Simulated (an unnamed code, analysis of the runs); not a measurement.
# Scatterers in a linear La chain, part 3 of 4

Aim: how strongly do single defects scatter electrons in this chain?

unnamed code; DFT RPBE, plane waves, PAW; relaxation of a chain's period (the session's first sound run).

So far. Step 2 (The relaxed wire): The cell's length comes to 3.007 Å with no moment. That is -22 % against the start, more than a small adjustment. Step 3 (The wire at its relaxed period): At the computed energy nearest the Fermi level there are 4 channels a spin, and the thermal average gives 4.00 G₀.

**5. Relaxation of the scattering region, 12 atoms, defect one La replaced by N**

Level of this step: DFT RPBE, plane waves, PAW; relaxation of a junction in a chain, ends held (unnamed code).

System of this step: linear La chain, one La replaced by N. The cell holds 12 atoms: 11 La and 1 N. Its edges and angles: a = 7.500 Å, b = 7.500 Å, c = 33.634 Å, α = 90.0°, β = 90.0°, γ = 90.0°. Regions: held atoms, 8 atoms (8 La); free atoms, 4 atoms (3 La and 1 N). Vacuum lies along a and b. The structure's axis is c.

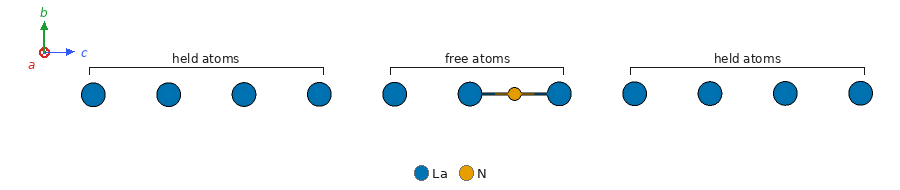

The cell of this step (lanthanum blue, nitrogen orange).

4 atoms at the defect are free to relax, while 8 stay where the perfect chain has them, so that the ends still repeat as a lead.

Input file input.yaml:

```yaml
crystal:
  lattice:
    - [7.5, 0.0, 0.0]
    - [0.0, 7.5, 0.0]
    - [0.0, 0.0, 33.6343308294]
  atoms:
    - { symbol: La, position: [0.5, 0.5, 0.0] }
    - { symbol: La, position: [0.5, 0.5, 0.089398565] }
    - { symbol: La, position: [0.5, 0.5, 0.178797129] }
    - { symbol: La, position: [0.5, 0.5, 0.268195694] }
    - { symbol: La, position: [0.5, 0.5, 0.357594259] }
    - { symbol: La, position: [0.5, 0.5, 0.446992824] }
    - { symbol: "N", position: [0.5, 0.5, 0.5] }
    - { symbol: La, position: [0.5, 0.5, 0.553007176] }
    - { symbol: La, position: [0.5, 0.5, 0.642405741] }
    - { symbol: La, position: [0.5, 0.5, 0.731804306] }
    - { symbol: La, position: [0.5, 0.5, 0.821202871] }
    - { symbol: La, position: [0.5, 0.5, 0.910601435] }
kpoints:
  mp_grid: { grid: [1, 1, 2] }
scf:
  occupations: { method: fermi_dirac, width: 0.05 }
hamiltonian:
  xc: rpbe
relax:
  constraints: [{ sites: [0, 1, 2, 3, 8, 9, 10, 11] }]
  f_tol: 0.03
  max_steps: 40
```

Run with:

```sh
> dft run input.yaml --threads 4 --pin off --max-ram 8192MiB --backend cpu --events-out ev --progress --plain --runs-dir out
```

Numbers of over 12 decimals in the logs are rounded to 6 here.

Output:

```text
[...]
Crystal: 12 atoms, lattice volume = 1891.931 Å³
Basis set: ecut = 420 eV, 37033 PW (Γ), exchange–correlation on 108×108×450 points (8 copies of the dense FFT grid, shifted against one another)
Bands: 76, of which v1, the nominal top of the filled ones, is band 63 counted from 1 (62 counted from 0)
Symmetry: 8 space group operations
k-points: 2
[...]
SCF iter   1: F=—  HF=-69228.375540 eV  |F-HF|=—  |Δ(HF+E_count)|=         —  Δρ=1.77e-2  dr2=9.54e1  ethr=1.77e-3  ⟨swp⟩=7.0  Hψ=807  notcnv=0
[...]
SCF iter  19: F=-69221.994313 eV  HF=-69221.994315 eV  |F-HF|=1.23e-6  |Δ(HF+E_count)|=   4.07e-7  Δρ=5.59e-6  dr2=1.84e-6  ethr=1.79e-8  ⟨swp⟩=8.5  Hψ=606  notcnv=0
SCF 1 converged in 19 iterations: F = -69221.994313 eV  dr2 = 1.84e-6
[...]
relax step   1: F+E_penalty+E_count = -69221.99431348 eV  Δ(F+E_penalty+E_count) = +0.000e0 eV  max|allowed force component| = 8.832e0 eV/Å  Δτ_max = 0.0000 Å  (19 SCF iters, dr2 threshold 2.25e-5 eV, accepted)
[...]
SCF iter   1: F=—  HF=-69224.257467 eV  |F-HF|=—  |Δ(HF+E_count)|=         —  Δρ=9.63e-3  dr2=5.37e0  ethr=3.10e-3  ⟨swp⟩=19.0  Hψ=964  notcnv=0
[...]
SCF iter   8: F=-69223.823702 eV  HF=-69223.823766 eV  |F-HF|=6.43e-5  |Δ(HF+E_count)|=   1.99e-5  Δρ=3.48e-5  dr2=9.73e-5  ethr=7.94e-8  ⟨swp⟩=5.5  Hψ=645  notcnv=0
SCF 2 converged in 8 iterations: F = -69223.823702 eV  dr2 = 9.73e-5
relax step   2: F+E_penalty+E_count = -69223.82370206 eV  Δ(F+E_penalty+E_count) = -1.829e0 eV  max|allowed force component| = 2.019e0 eV/Å  Δτ_max = 0.1943 Å  (8 SCF iters, dr2 threshold 1.00e-4 eV, accepted)
SCF iter   1: F=—  HF=-69224.373614 eV  |F-HF|=—  |Δ(HF+E_count)|=         —  Δρ=7.69e-3  dr2=5.34e0  ethr=3.10e-3  ⟨swp⟩=8.0  Hψ=553  notcnv=0
[...]
SCF iter   8: F=-69224.011990 eV  HF=-69224.012051 eV  |F-HF|=6.02e-5  |Δ(HF+E_count)|=   4.00e-5  Δρ=3.05e-5  dr2=8.12e-5  ethr=7.94e-8  ⟨swp⟩=5.5  Hψ=647  notcnv=0
SCF 3 converged in 8 iterations: F = -69224.011990 eV  dr2 = 8.12e-5
[...]
relax step   3: F+E_penalty+E_count = -69224.01199042 eV  Δ(F+E_penalty+E_count) = -1.883e-1 eV  max|allowed force component| = 3.567e-1 eV/Å  Δτ_max = 0.1906 Å  (8 SCF iters, dr2 threshold 1.00e-4 eV, accepted)
[...]
relax step   4: F+E_penalty+E_count = -69224.02239467 eV  Δ(F+E_penalty+E_count) = -1.040e-2 eV  max|allowed force component| = 1.175e-1 eV/Å  Δτ_max = 0.0448 Å  (8 SCF iters, dr2 threshold 7.95e-6 eV, accepted)
[...]
relax step   5: F+E_penalty+E_count = -69224.02295571 eV  Δ(F+E_penalty+E_count) = -5.610e-4 eV  max|allowed force component| = 8.187e-2 eV/Å  Δτ_max = 0.0064 Å  (8 SCF iters, accepted)
[...]
relax step   6: F+E_penalty+E_count = -69224.02327339 eV  Δ(F+E_penalty+E_count) = -3.177e-4 eV  max|allowed force component| = 3.923e-2 eV/Å  Δτ_max = 0.0054 Å  (8 SCF iters, accepted)
SCF iter   1: F=—  HF=-69224.024089 eV  |F-HF|=—  |Δ(HF+E_count)|=         —  Δρ=1.06e-4  dr2=1.23e-3  ethr=1.33e-5  ⟨swp⟩=2.0  Hψ=194  notcnv=0
[...]
SCF iter   7: F=-69224.023324 eV  HF=-69224.023324 eV  |F-HF|=2.99e-8  |Δ(HF+E_count)|=   6.34e-8  Δρ=1.20e-6  dr2=5.88e-8  ethr=7.94e-11  ⟨swp⟩=6.0  Hψ=693  notcnv=0
SCF 7 converged in 7 iterations: F = -69224.023324 eV  dr2 = 5.88e-8
relax step   7: F+E_penalty+E_count = -69224.02332351 eV  Δ(F+E_penalty+E_count) = -5.012e-5 eV  max|allowed force component| = 1.010e-2 eV/Å  Δτ_max = 0.0026 Å  (7 SCF iters, accepted)
SCF converged after 7 iterations
Free energy (F): -69224.023324 eV
[...]
Internal energy: -69223.851865 eV  (E = F + TS)
E sigma→0 (E₀):  -69223.937594 eV
Entropy (-TS):   -0.171458 eV (-14.288 meV/atom)
Fermi energy:    0.229851 eV
[...]
--- Forces (eV/Å), atoms counted from 1 ---
  atom   1  La     0.00000000     0.00000000    -0.00145743
  atom   2  La    -0.00000000     0.00000000    -0.00495503
  atom   3  La    -0.00000000     0.00000000    -0.44872308
  atom   4  La     0.00000000     0.00000000    -0.39041669
  atom   5  La     0.00000000     0.00000000     0.00067370
  atom   6  La     0.00000000     0.00000000     0.01010280
  atom   7  N     -0.00000000     0.00000000    -0.00432742
  atom   8  La    -0.00000000     0.00000000    -0.00628120
  atom   9  La     0.00000000     0.00000000     1.10153729
  atom  10  La    -0.00000000     0.00000000    -0.47699111
  atom  11  La    -0.00000000     0.00000000     0.30233068
  atom  12  La    -0.00000000     0.00000000    -0.08136991
  max |Σ_I F_I| component: 1.23e-4 eV/Å
--- Relaxed structure (7 steps of the walk, 7 accepted, 0 SCFs on fresh bases) ---
  F+E_penalty+E_count = -69224.02332351 eV   max|allowed force component| = 1.010e-2 eV/Å
  atoms:
    - { symbol: La, position: [0.5, 0.5, 0.0] }
    - { symbol: La, position: [0.5, 0.5, 0.089398565] }
    - { symbol: La, position: [0.5, 0.5, 0.178797129] }
    - { symbol: La, position: [0.5, 0.5, 0.268195694] }
    - { symbol: La, position: [0.5, 0.5, 0.349106] }
    - { symbol: La, position: [0.5, 0.5, 0.436758] }
    - { symbol: N, position: [0.5, 0.5, 0.496251] }
    - { symbol: La, position: [0.5, 0.5, 0.557145] }
    - { symbol: La, position: [0.5, 0.5, 0.642405741] }
    - { symbol: La, position: [0.5, 0.5, 0.731804306] }
    - { symbol: La, position: [0.5, 0.5, 0.821202871] }
    - { symbol: La, position: [0.5, 0.5, 0.910601] }
```

Elapsed: 54 s, on 4 threads of Arm Neoverse V2, shared host; peak memory 2.4 GiB; 3.4 min of CPU time.

The steps of the relaxation:

```tsv
step	energy less that of the first step (eV)	largest force component (eV/Å)
1	0.0000	8.8319
2	-1.8294	2.0189
3	-2.0177	0.3567
4	-2.0281	0.1175
5	-2.0286	0.0819
6	-2.0290	0.0392
7	-2.0290	0.0101
```

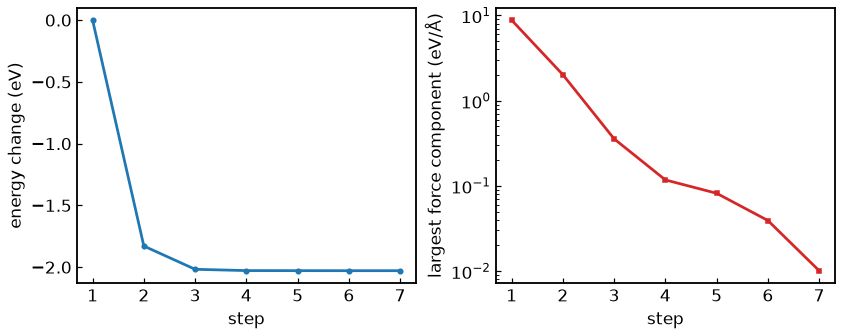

Energy and largest force along the relaxation.

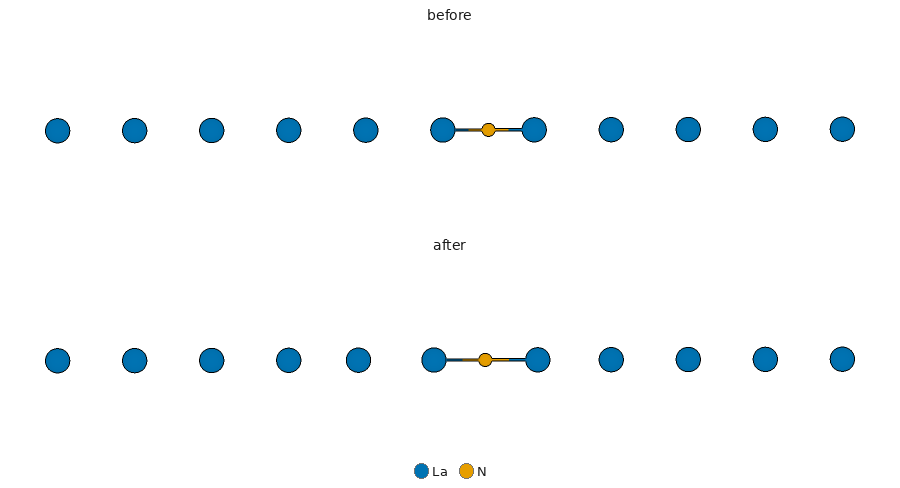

Before and after, at one scale.

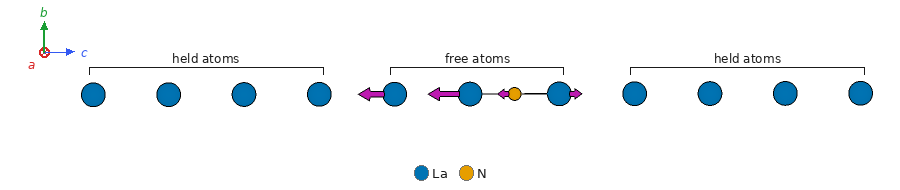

Displacements in the relaxation, exaggerated; the longest in the cell stands for 0.34 Å.

The atoms that moved most (Å):

```tsv
atom	dx	dy	dz	length
La6	0.000	0.000	-0.344	0.344
La5	0.000	0.000	-0.286	0.286
La8	0.000	0.000	0.139	0.139
N7	0.000	0.000	-0.126	0.126
```

Numbers from this step:

```yaml
energy_at_zero_smearing: -69223.9376 eV
```

The largest force component on a free atom ends at 0.010 eV/Å, under the limit of 0.03. N ends nearest to La at 2.00 Å and La at 2.05 Å.

**6. The open system, 12 atoms, defect one La replaced by N**

This step: DFT RPBE, plane waves, PAW; transmission of a junction in a chain (unnamed code).

The cell is now read as a scatterer between two semi-infinite leads, named by two sites one period apart. The scattering states in its self-consistent potential are matched to the leads' states at each energy. One point across is taken, as for a wire in vacuum.

Input file input.yaml:

```yaml
crystal:
  lattice:
    - [7.5, 0.0, 0.0]
    - [0.0, 7.5, 0.0]
    - [0.0, 0.0, 33.6343308294]
  atoms:
    - { symbol: La, position: [0.5, 0.5, 0.0] }
    - { symbol: La, position: [0.5, 0.5, 0.089398565] }
    - { symbol: La, position: [0.5, 0.5, 0.178797129] }
    - { symbol: La, position: [0.5, 0.5, 0.268195694] }
    - { symbol: La, position: [0.5, 0.5, 0.3491057088] }
    - { symbol: La, position: [0.5, 0.5, 0.4367583563] }
    - { symbol: "N", position: [0.5, 0.5, 0.4962514521] }
    - { symbol: La, position: [0.5, 0.5, 0.5571451435] }
    - { symbol: La, position: [0.5, 0.5, 0.642405741] }
    - { symbol: La, position: [0.5, 0.5, 0.731804306] }
    - { symbol: La, position: [0.5, 0.5, 0.821202871] }
    - { symbol: La, position: [0.5, 0.5, 0.910601435] }
kpoints:
  mp_grid: { grid: [1, 1, 4] }
scf:
  occupations: { method: fermi_dirac, width: 0.05 }
hamiltonian:
  xc: rpbe
output:
  transmission:
    e_range: [-2, 2]
    de: 0.035
    kmesh: [1, 1]
    reduced_basis: true
    leads: [[11, 0]]
  dos: { projected: true, e_range: [-4, 3] }
  write_potential: true
  write_density: true
  volumetric_format: npy
```

Output:

```text
La: projections on atomic orbitals take those of the free atom [Kr 4d10] 4f0 5s2 5p6 5d1 6s2, of charge +0.00 (hamiltonian.pseudopotentials.projection_atoms); the dataset's partial waves leave at most 1.9e-5 of an orbital's norm unspanned inside its sphere
[...]
Crystal: 12 atoms, lattice volume = 1891.931 Å³
Basis set: ecut = 420 eV, 37033 PW (Γ)
Bands: 76, of which v1, the nominal top of the filled ones, is band 63 counted from 1 (62 counted from 0)
Symmetry: 8 space group operations
[...]
k-points: 3 of 4 (time reversal used)
[...]
SCF iter   1: F=—  HF=-69224.709749 eV  |F-HF|=—  |Δ(HF+E_count)|=         —  Δρ=9.45e-3  dr2=3.46e1  ethr=1.77e-3  ⟨swp⟩=8.0  Hψ=1190  notcnv=0
[...]
SCF iter  14: F=-69224.030678 eV  HF=-69224.030678 eV  |F-HF|=4.83e-8  |Δ(HF+E_count)|=   4.45e-8  Δρ=1.11e-6  dr2=7.38e-8  ethr=7.94e-11  ⟨swp⟩=21.7  Hψ=1047  notcnv=0
SCF 1 converged in 14 iterations: F = -69224.030678 eV  dr2 = 7.38e-8
[...]
transmission: 42 of 252 steps passed
transmission: 84 of 252 steps passed
[...]
transmission: 252 of 252 steps passed
WARN: The input density's exchange-correlation potential varies sharply where the density is thin. Do not read a vacuum level from v_tot or v_xc, or from such a field of the output density. On a cell that repeats whose density bears no net charge and no dipole along the vacuum's axis use v_es (v_loc + v_h of the components); under efield.dipole_correction with no amplitude use v_es + v_field, which holds any external [...]
SCF converged after 14 iterations
Free energy (F): -69224.030678 eV
[...]
Internal energy: -69223.869297 eV  (E = F + TS)
E sigma→0 (E₀):  -69223.949988 eV
Entropy (-TS):   -0.161381 eV (-13.448 meV/atom)
Fermi energy:    0.232895 eV
[...]
--- Band table (eV) ---
  k-point 0: bands = [... 59 lower, 0.0104, 0.0760, 0.0760, 0.1803, 0.3129, 0.3129, 0.4320, 0.5422, ... 9 higher]
  k-point 1: bands = [... 59 lower, 0.0309, 0.0309, 0.0642, 0.1471, 0.3635, 0.3635, 0.3696, 0.5432, ... 9 higher]
  k-point 2: bands = [... 59 lower, -0.0106, -0.0106, 0.1109, 0.1209, 0.3114, 0.4144, 0.4144, 0.5442, ... 9 higher]
--- Transmission ---
  basis      : 497 plane waves across, 42 finite elements along
  points     : 1, standing for a mesh of 1 x 1
[...]
crystal 0  : La1, at the sites [11, 0], period 3.0069 Å, over 24.05 Å; its Hamiltonian steps by up to 86.5 meV: too much for a lead, lay more layers or, if its atoms are ordered, name the step of that order
[...]
filled         : 15.5 meV under the level at which it is neutral
    channels       : 4.000000e0 a spin
[...]
junction   : crystal 0 to crystal 0, -1.50 to 29.12 Å
    transmission   : 7.540414e-1 a spin
    error estimate : 2.662420e-4 a spin from the reduction of the transverse basis, at the most 6.207846e-4 at 1.150000 eV
    conductance    : 1.0431e14 S/m² at 300 K (1.0436e14 on every other energy)
    error estimate : 0.0 % from the energy spacing and 0.0 % from band edges of the leads and from resonances (wavevectors taken as independent; lower de), 0.0 % from the reduction of the transverse basis, 7.8 % from the steps of its leads' Hamiltonians or their offsets (lay more layers), 0.7 % from the distance to neutral
    resistance     : 7.7715e-3 Ω µm² beyond half of each lead's own
```

Run time: 1.9 min. Hardware: 4 threads; peak memory 2.4 GiB; 7 min of CPU time.

This step gave:

```yaml
energy_at_zero_smearing: -69223.9500 eV
transmission_at_the_energy_nearest_the_fermi_level_one_spin: 0.7540
step_of_the_lead_s_hamiltonian: 86.5 meV
conductance_of_the_junction: 0.7573 G₀
```

Table of transmission, one spin by energy, zero at the Fermi level:

```tsv
energy (eV)	transmission, one spin
-2.000	0
-1.790	0
-1.615	0
-1.405	0
-1.195	0
-0.985	0.00801
-0.810	0.277
-0.600	0.367
-0.390	0.572
-0.215	0.716
-0.005	0.754
0.205	0.832
0.415	0.873
0.590	0.871
0.660	0.910
0.800	0.713
1.010	0.240
1.150	0.855
1.185	0.191
1.395	0.537
1.605	0.909
1.815	1.31
```

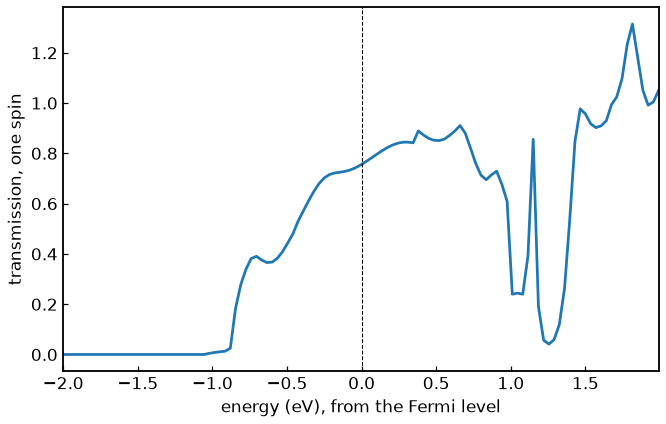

Transmission, one spin, plotted against energy.

Open channels of the lead, one spin against energy, zero at the Fermi level:

```tsv
energy (eV)	open channels of the lead, one spin
-1.195	0
-0.985	1
-0.810	3
-0.600	3
-0.390	4
-0.215	4
-0.005	4
0.205	4
0.415	5
0.590	5
0.800	6
1.010	3
1.185	3
1.395	1
1.605	1
1.815	3
```

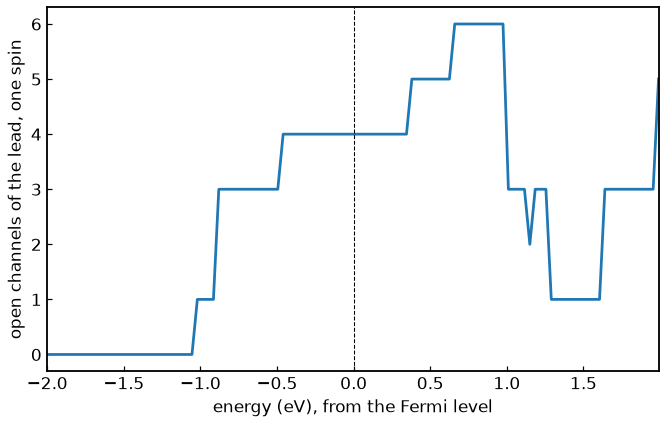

Open channels of the lead, one spin, plotted against energy.

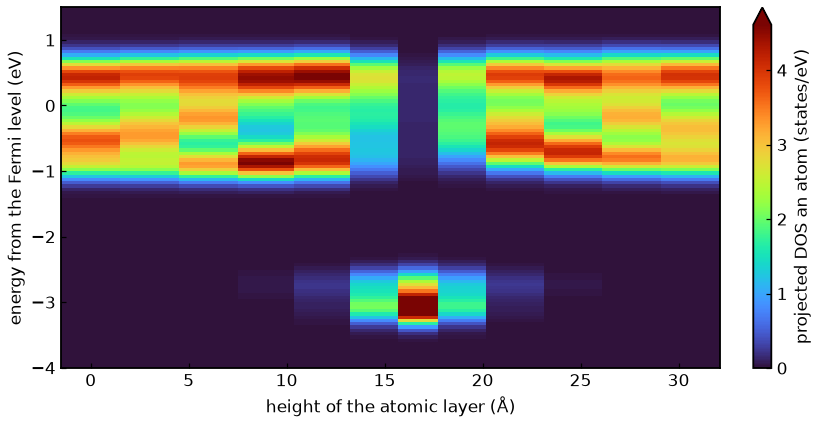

Projected DOS an atom over height of the atomic layer and energy from the Fermi level. Layers: La La La La La La N La La La La La (hydrogen named only where alone); broadened by a Gaussian of 0.15 eV, since few k-points sample the long cell.

By hand: the program gives 1.0431 × 10^14 S/m² over the cell's cross-section of 56.25 Å² = 5.625 × 10^-19 m², so one cell conducts 5.867 × 10^-5 S. Divided by G0 = 2e²/h = 7.748 × 10^-5 S this is 0.757 G0, a resistance of 17.0 kΩ.

The conductance is 0.757 G₀, with 4 channels a spin open in the lead. The lead's Hamiltonian steps by 86.5 meV, which the program calls too much for a lead. The largest term of the program's error estimate is 8 %.

**7. Conductance and thermopower from T(E), 12 atoms**

This step: Landauer integrals over the computed T(E), interpolated linearly between its energies (analysis of the runs above).

Conductance and thermopower are moments of T(E) over the thermal window; sliding the window along E stands for a gate that leaves T(E) rigid.

Numbers from this step:

```yaml
conductance_at_300_k_interpolated_from_t_e: 0.7574 G₀
thermopower_at_300_k: -3.236 μV/K
lorenz_number_over_l0: 1.004
```

T(E) held rigid; rough near sharp steps of T(E). Table of conductance at 300 K by shift of the leads' level:

```tsv
shift of the leads' level (eV)	conductance at 300 K (G₀)
-1.00	0.00745
-0.75	0.347
-0.50	0.443
-0.25	0.694
0.00	0.757
0.25	0.839
0.50	0.856
0.75	0.790
1.00	0.419
1.25	0.107
1.50	0.919
```

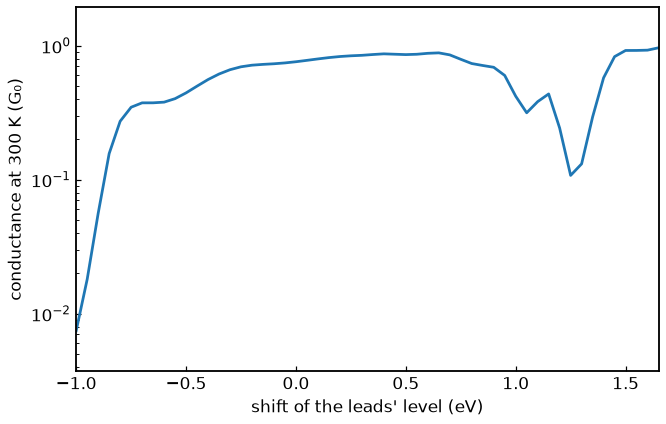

Conductance at 300 K against shift of the leads' level.

T(E) held rigid; rough near sharp steps of T(E). Table of thermopower at 300 K by shift of the leads' level:

```tsv
shift of the leads' level (eV)	thermopower at 300 K (μV/K)
-1.00	-161
-0.85	-105
-0.70	-5.08
-0.55	-12.0
-0.40	-15.1
-0.20	-3.00
-0.05	-2.56
0.10	-3.47
0.25	-1.51
0.40	-0.290
0.55	-1.60
0.70	8.10
0.85	4.44
1.05	9.09
1.20	106
1.35	-110
1.50	-6.67
1.65	-8.21
```

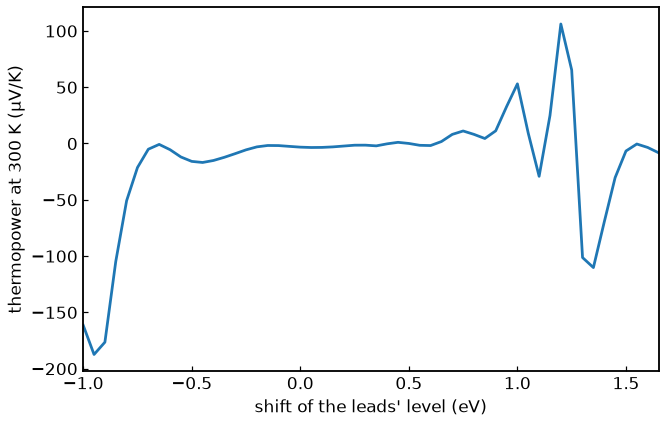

Thermopower at 300 K, plotted against shift of the leads' level.

The two levels move by half the bias each and T(E) is held rigid. Table of current from the zero-bias T(E) by bias:

```tsv
bias (V)	current from the zero-bias T(E) (μA)
0.000	0
0.100	5.87
0.200	11.8
0.300	17.7
0.400	23.7
0.500	29.6
0.600	35.5
0.700	41.3
0.800	46.9
0.900	52.3
1.000	57.5
1.100	62.4
1.200	67.3
1.300	72.1
1.400	77.0
1.500	81.6
1.600	85.7
1.700	89.4
1.800	92.5
1.900	95.1
2.000	97.1
```

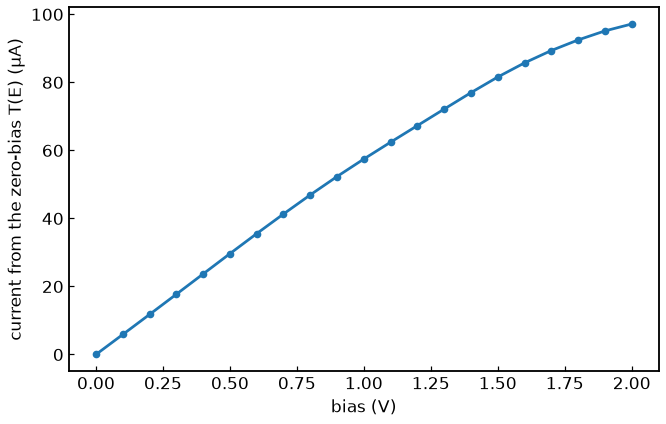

Current from the zero-bias T(E) against bias.

By hand, Mott's formula: S = −(π²k²T/3e) d ln T/dE, and π²k²T/3e = 7.33 μV/K × eV at 300 K. The computed T is 0.734 at -0.075 eV and 0.781 at +0.065 eV, so d ln T/dE ≈ 0.447 per eV and S ≈ -3.27 μV/K, against -3.24 from the integrals.

The thermopower is -3.24 μV/K. The Lorenz ratio is 1.00, where the Wiedemann-Franz law gives 1. Moving the level by up to 0.1 eV either way gives -3.6 to -1.9 μV/K.

(Continued in part 4 of 4.)

[Logs are printed without paths, hosts, clocks, repeated set-up lines and the standing remarks that a program may print on its own settings, such as how far it seeks lower states.]

[Hosts, paths, dates, database ids (printed as entryN), source tags and the programs' standing remarks are cut or masked in the printed files.]
